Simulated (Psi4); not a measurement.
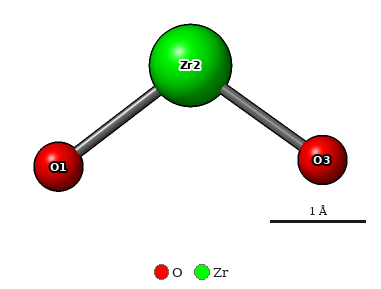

**Figure 1.** The input geometry (ball-and-stick view, seen at a tilt; atoms are numbered from 1 in the order of the input). Sticks mark near contacts. Bond lengths as drawn: O–Zr 1.76 Å.

**Excited-state calculation, with input and output: ZrO2**

The run: excited-state calculation of ZrO2, SMILES [O]=[Zr]=[O]. Method and program: CIS/def2-TZVPP, RHF, core potentials def2 (Psi4 1.11).

The geometry comes from this level: PBE0-D4/def2-TZVP.

### What the program printed
```
h
    h
    h

    -----------------------------------------------------------------------

    Memory:     1.5 GiB
    Threads:    1
                ecpint, einsums, f̶o̶r̶t̶e̶, gauxc, gcp, g̶d̶m̶a̶, geometric, g̶p̶u̶_̶d̶f̶c̶c̶,
                i̶n̶t̶e̶g̶r̶a̶t̶o̶r̶x̶x̶, i̶p̶i̶, libefp, m̶d̶i̶, m̶p̶2̶d̶, m̶r̶c̶c̶, ooo,
                o̶p̶e̶n̶f̶e̶r̶m̶i̶o̶n̶p̶s̶i̶4̶, pcmsolver, p̶s̶i̶4̶f̶o̶c̶k̶c̶i̶, p̶s̶i̶x̶a̶s̶,
                p̶y̶e̶i̶n̶s̶u̶m̶s̶, r̶e̶s̶p̶, s̶i̶m̶i̶n̶t̶, s̶n̶s̶m̶p̶2̶,
                v̶2̶r̶d̶m̶_̶c̶a̶s̶s̶c̶f̶

   => Loading Basis Set <=

    Name: DEF2-TZVPP
    Role: ORBITAL
    Keyword: BASIS

    !!!  WARNING: ECP capability is in beta. Please check occupations closely.  !!!

         ---------------------------------------------------------
                                   SCF
                              RHF Reference
                        1 Threads,   1525 MiB Core
         ---------------------------------------------------------

  ==> Geometry <==

    Molecular point group: c1
    Full point group: Cs

    Geometry (in Angstrom), charge = 0, multiplicity = 1:

       Center              X                  Y                   Z               Mass
    ------------   -----------------  -----------------  -----------------  -----------------
         O            0.452409087832     1.551807527452     0.000000000000    15.994914619570
         ZR           0.194059341371    -0.190512939197    -0.000000000000    89.904697700000
         O           -1.543183676930    -0.480966662475     0.000000000000    15.994914619570

  Running in c1 symmetry.

  Rotational constants: A =      0.66539  B =      0.25976  C =      0.18683 [cm^-1]
  Rotational constants: A =  19948.01286  B =   7787.53871  C =   5600.96748 [MHz]
  Nuclear repulsion =   69.572827701783453

  Charge       = 0
  Multiplicity = 1
  Electrons    = 28
  Nalpha       = 14
  Nbeta        = 14

  ==> Algorithm <==

  SCF Algorithm Type is MEM_DF.
  DIIS enabled.
  MOM disabled.
  Fractional occupation disabled.
  Guess Type is SAD.
  Energy threshold   = 1.00e-06
  Density threshold  = 1.00e-06
  Integral threshold = 1.00e-12

  ==> Primary Basis <==

  Basis Set: DEF2-TZVPP
    Blend: DEF2-TZVPP
    Number of shells: 38
    Number of basis functions: 118
    Number of Cartesian functions: 143
    Spherical Harmonics?: true
    Max angular momentum: 4

  Core potential: DEF2-TZVPP
    Number of shells: 4
    Number of ECP primitives: 14
    Number of ECP core electrons: 28
    Max angular momentum: 3

   => Loading Basis Set <=

    Name: (DEF2-TZVPP AUX)
    Role: JKFIT
    Keyword: DF_BASIS_SCF

  ==> Integral Setup <==

  DFHelper Memory: AOs need 0.047 GiB; user supplied 1.118 GiB.
  SCF_SUBTYPE=INCORE selected. In-core MEM_DF algorithm will be used.
  Using in-core AOs.

  ==> MemDFJK: Density-Fitted J/K Matrices <==

    J tasked:                   Yes
    K tasked:                   Yes
    wK tasked:                   No
    Memory [MiB]:              1144
    Algorithm:                 Core
    Schwarz Cutoff:           1E-12
    Mask sparsity (%):       1.1922
    Fitting Condition:        1E-10

   => Auxiliary Basis Set <=

  Basis Set: (DEF2-TZVPP AUX)
    Blend: DEF2-UNIVERSAL-JKFIT
    Number of shells: 99
    Number of basis functions: 409
    Number of Cartesian functions: 570
    Spherical Harmonics?: true
    Max angular momentum: 6

  Minimum eigenvalue in the overlap matrix is 2.6701070523E-03.
  Reciprocal condition number of the overlap matrix is 5.7134087130E-04.
    Using symmetric orthogonalization.

  ==> Pre-Iterations <==

  SCF Guess: Superposition of Atomic Densities via on-the-fly atomic UHF (no occupation information).

   -------------------------
    Irrep   Nso     Nmo
   -------------------------
     A        118     118
   -------------------------
    Total     118     118
   -------------------------

  ==> Iterations <==

                           Total Energy        Delta E     RMS |[F,P]|

   @DF-RHF iter SAD:  -195.08390534205088   -1.95084e+02   0.00000e+00
   @DF-RHF iter   1:  -195.73965171515323   -6.55746e-01   9.70268e-03 ADIIS/DIIS
   @DF-RHF iter   2:  -192.91950624067496    2.82015e+00   2.25807e-02 ADIIS/DIIS
   @DF-RHF iter   3:  -196.32282746814423   -3.40332e+00   1.11113e-03 ADIIS/DIIS
   @DF-RHF iter   4:  -196.33179943312484   -8.97196e-03   2.92712e-04 ADIIS/DIIS
   @DF-RHF iter   5:  -196.33270249540598   -9.03062e-04   1.23336e-04 ADIIS/DIIS
   @DF-RHF iter   6:  -196.33294049594502   -2.38001e-04   4.40011e-05 DIIS
   @DF-RHF iter   7:  -196.33299927891369   -5.87830e-05   1.83228e-05 DIIS
   @DF-RHF iter   8:  -196.33300786919739   -8.59028e-06   6.34036e-06 DIIS
   @DF-RHF iter   9:  -196.33300891559600   -1.04640e-06   2.22674e-06 DIIS
   @DF-RHF iter  10:  -196.33300899305289   -7.74569e-08   1.34702e-06 DIIS
   @DF-RHF iter  11:  -196.33300903414028   -4.10874e-08   4.69853e-07 DIIS
  Energy and wave function converged.

  ==> Post-Iterations <==

    Orbital Energies [Eh]
    ---------------------

    Doubly Occupied:

       1A    -20.477113     2A    -20.477112     3A     -2.546929
       4A     -1.582550     5A     -1.561602     6A     -1.529959
       7A     -1.116254     8A     -1.095559     9A     -0.478518
      10A     -0.457549    11A     -0.431486    12A     -0.411440
      13A     -0.405144    14A     -0.384181

    Virtual:

      15A     -0.043014    16A      0.013818    17A      0.043840
      18A      0.056037    19A      0.111502    20A      0.116690
      21A      0.118912    22A      0.145987    23A      0.153480
      24A      0.215022    25A      0.241226    26A      0.243610
      27A      0.244333    28A      0.248462    29A      0.282168
      30A      0.289475    31A      0.361956    32A      0.402482
      33A      0.583207    34A      0.585597    35A      0.588581
      36A      0.624398    37A      0.692684    38A      0.718126
      39A      0.738205    40A      0.756423    41A      0.774365
      42A      0.790522    43A      0.815593    44A      0.866925
      45A      0.881607    46A      0.970420    47A      0.973470
      48A      1.008383    49A      1.030267    50A      1.050824
      51A      1.069945    52A      1.115260    53A      1.118158
      54A      1.171357    55A      1.260679    56A      1.273814
      57A      1.287947    58A      1.375240    59A      1.396435
      60A      1.471958    61A      1.472387    62A      1.515075
      63A      1.567622    64A      1.819605    65A      1.820029
      66A      1.822190    67A      1.831051    68A      1.835169
      69A      1.842075    70A      1.845289    71A      2.033060
      72A      2.051957    73A      2.063996    74A      2.149285
      75A      2.224542    76A      2.267811    77A      2.482611
      78A      2.501859    79A      2.517411    80A      2.528971
      81A      2.591967    82A      2.615594    83A      3.307251
      84A      3.329110    85A      3.331873    86A      3.453020
      87A      3.469571    88A      3.502059    89A      4.090835
      90A      4.362819    91A      5.661979    92A      5.664471
      93A      5.665554    94A      5.689583    95A      5.705998
      96A      5.707912    97A      5.714406    98A      5.748005
      99A      5.755113   100A      5.757513   101A      5.765255
     102A      5.807336   103A      5.828428   104A      5.981971
     105A      6.923893   106A      6.949278   107A      6.963010
     108A      7.027437   109A      7.274725   110A      7.282877
     111A      7.283343   112A      7.328909   113A      7.367129
     114A      7.368711   115A     20.651175   116A     45.138936
     117A     45.148991   118A     72.792751

    Final Occupation by Irrep:
              A
    DOCC [    14 ]
    NA   [    14 ]
    NB   [    14 ]

  @DF-RHF Final Energy:  -196.33300903414028

   => Energetics <=

    Nuclear Repulsion Energy =             69.5728277017834529
    One-Electron Energy =                -425.9007577013843502
    Two-Electron Energy =                 159.9949209654606079
    Total Energy =                       -196.3330090341402752

Computation Completed

Properties will be evaluated at   0.000000,   0.000000,   0.000000 [a0]

Properties computed using the SCF density matrix

 Multipole Moments:

 ------------------------------------------------------------------------------------
     Multipole            Electronic (a.u.)      Nuclear  (a.u.)        Total (a.u.)
 ------------------------------------------------------------------------------------

 L = 1.  Multiply by 2.5417464519 to convert [e a0] to [Debye]
 Dipole X            :         14.7210544          -12.0894938            2.6315606
 Dipole Y            :        -14.4520709           11.8685603           -2.5835106
 Dipole Z            :         -0.0000016            0.0000000           -0.0000016
 Magnitude           :                                                    3.6877687

 ------------------------------------------------------------------------------------

	total time  =          2 seconds =       0.03 minutes

******************************************************************************************
**********                               WARNING                                **********
**********       The names of excited state variables changed between 1.5       **********
**********     and 1.6. For a quick solution, remove the symmetry specifier     **********
**********   from the variable name. For full details, see 'Notes on Psivars'   **********
**********                        in the documentation.                         **********
******************************************************************************************

         ---------------------------------------------------------
                         TDSCF excitation energies
         ---------------------------------------------------------

  ==> Options <==

     Residual threshold  : 1.0000e-04
     Initial guess       : denominators
     Reference           : RHF
     Solver type         : TDA (Davidson)

  ==> Requested Excitations <==

      5 singlet states with A symmetry

  ==> Seeking the lowest 5 singlet states with A symmetry

                         Generalized Davidson Solver

  ==> Options <==

    Max number of iterations        = 60
    Eigenvector tolerance           = 1.0000e-04
    Max number of expansion vectors = 1000

  => Iterations <=
                           Max[D[value]]     Max[|R|]   # vectors
  DavidsonSolver iter   1:   2.29903e-01  7.47072e-02     20
  DavidsonSolver iter   2:   2.79068e-02  3.07648e-02     25
  DavidsonSolver iter   3:   2.19597e-03  1.51633e-02     30
  DavidsonSolver iter   4:   5.22214e-04  7.21956e-03     35
  DavidsonSolver iter   5:   1.58167e-04  6.09174e-03     40
  DavidsonSolver iter   6:   8.74057e-05  4.27837e-03     45
  DavidsonSolver iter   7:   1.69311e-05  2.03095e-03     50
  DavidsonSolver iter   8:   3.63416e-06  9.40788e-04     55
  DavidsonSolver iter   9:   6.31579e-07  4.17152e-04     59
  DavidsonSolver iter  10:   2.80649e-07  4.16137e-04     62
  DavidsonSolver iter  11:   1.37336e-07  1.80189e-04     63
  DavidsonSolver iter  12:   2.68141e-08  9.75249e-05     64      Converged

******************************************************************************************
**********                               WARNING                                **********
**********  Length-gauge rotatory strengths are **NOT** gauge-origin invariant  **********
******************************************************************************************

                                    Excitation Energy         Total Energy        Oscillator Strength             Rotatory Strength
     #   Sym: GS->ES (Trans)        au              eV              au          au (length)    au (velocity)    au (length)    au (velocity)
    ---- -------------------- --------------- --------------- --------------- --------------- --------------- --------------- ---------------
     1        A->A (1 A)       0.15580         4.23952        -196.17721       0.0102          0.0004         -0.0000          0.0000
     2        A->A (1 A)       0.16887         4.59507        -196.16414       0.0009          0.0054         -0.0000         -0.0000
     3        A->A (1 A)       0.17713         4.81997        -196.15588       0.0344          0.0034         -0.0000          0.0000
     4        A->A (1 A)       0.19082         5.19234        -196.14219       0.0000          0.0000          0.0000          0.0000
     5        A->A (1 A)       0.19901         5.41541        -196.13400       0.0017          0.0011         -0.0000         -0.0000

Contributing excitations
Only contributions with abs(coeff) > 1.00e-01 will be printed:

Excited State    1 (1 A):   0.15580 au   292.45 nm f = 0.0102
  Sums of squares: Xssq =  1.000000e+00
     14a  ->  15a     0.882242 (77.835%)
     14a  ->  17a     0.398237 (15.859%)
     14a  ->  21a    -0.147039 ( 2.162%)

Excited State    2 (1 A):   0.16887 au   269.82 nm f = 0.0009
  Sums of squares: Xssq =  1.000000e+00
     13a  ->  15a     0.865948 (74.987%)
     13a  ->  17a     0.417291 (17.413%)
     13a  ->  21a    -0.172962 ( 2.992%)

Excited State    3 (1 A):   0.17713 au   257.23 nm f = 0.0344
  Sums of squares: Xssq =  1.000000e+00
     11a  ->  18a     0.121645 ( 1.480%)
     12a  ->  15a     0.870843 (75.837%)
     12a  ->  17a     0.411795 (16.958%)
     12a  ->  21a    -0.170917 ( 2.921%)

Excited State    4 (1 A):   0.19082 au   238.78 nm f = 0.0000
  Sums of squares: Xssq =  1.000000e+00
     11a  ->  15a    -0.841866 (70.874%)
     11a  ->  17a    -0.433486 (18.791%)
     11a  ->  21a     0.170574 ( 2.910%)
     12a  ->  18a    -0.170367 ( 2.902%)

Excited State    5 (1 A):   0.19901 au   228.95 nm f = 0.0017
  Sums of squares: Xssq =  1.000000e+00
     10a  ->  17a    -0.125321 ( 1.571%)
     14a  ->  15a     0.372599 (13.883%)
     14a  ->  17a    -0.803639 (64.584%)
     14a  ->  20a     0.335336 (11.245%)
     14a  ->  21a     0.105971 ( 1.123%)
     14a  ->  28a    -0.197280 ( 3.892%)

******************************************************************************************
**********                               WARNING                                **********
**********       The names of excited state variables changed between 1.5       **********
**********     and 1.6. For a quick solution, remove the symmetry specifier     **********
**********   from the variable name. For full details, see 'Notes on Psivars'   **********
**********                        in the documentation.                         **********
******************************************************************************************
```

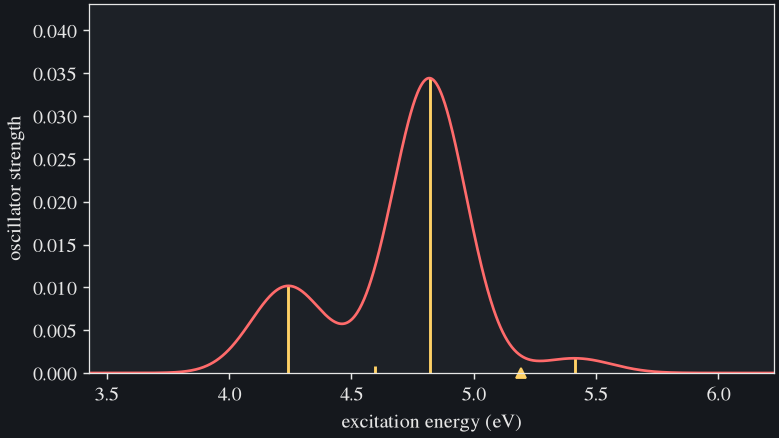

**Figure 2.** Computed excitations as sticks (degenerate states added up, dark ones marked on the axis), with a Gaussian envelope of 0.35 eV full width at half maximum, scaled to the tallest. Of the 5 states the lowest lies at 4.24 eV (f = 0.010); the strongest line is at 4.82 eV, or 257 nm (f = 0.034).

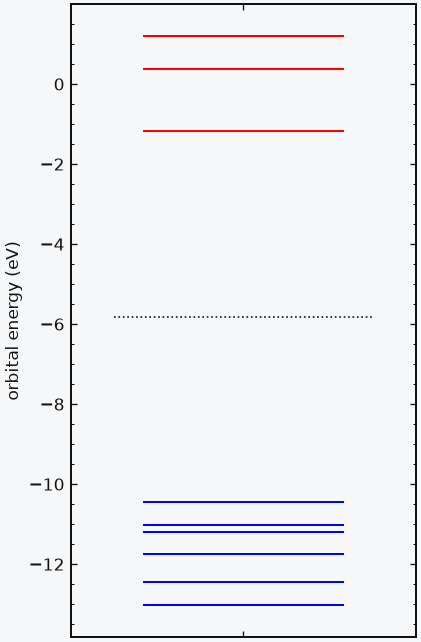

**Figure 3.** Orbital energies near the frontier (SCF reference); the dotted line parts filled from empty levels, and levels within 0.02 eV of each other stand side by side. Highest filled −10.45 eV, lowest empty −1.17 eV, 9.28 eV apart.

This output came from the following input.

### Input file (calc.py)
```python
import psi4

psi4.set_memory(1600000000)
psi4.set_num_threads(1)
psi4.set_output_file('run.log', False)

with open('o2zr.xyz') as f:
    atoms = ''.join(f.readlines()[2:])
geom = psi4.geometry('0 1\n' + atoms + 'symmetry c1')

psi4.set_options({
    'basis': 'def2-TZVPP',
    'scf_type': 'mem_df',
    'tdscf_states': 5,
    'tdscf_tda': True,
    'screening': 'csam',
    'puream': True,
})

result = psi4.energy('td-hf')
print('E =', round(result, 9))
for k, v in sorted(psi4.core.scalar_variables().items()):
    print(f'{k:45s} {v:18.10f}')
```

### File o2zr.xyz
```
3
O2Zr
O      0.654500     1.252500     0.388400
Zr     0.348500    -0.481700     0.351800
O     -1.003000    -0.770800    -0.740100
```

Launch command:
```bash
python calc.py
```

### Results in brief

```csv
quantity,value
outcome,converged
total energy,−196.333009 hartree
basis functions,118
HOMO of the SCF reference,−10.45 eV
LUMO of the SCF reference,−1.17 eV
lowest excitation,4.24 eV
hardware,"1 thread of Intel Xeon @ 2.90GHz (Ice Lake), 64 GiB of memory available, shared host"
wall time,8.1 s
peak memory,0.3 GiB
```

### Notes

Settings noted for this run: screening set to csam; puream set to true.
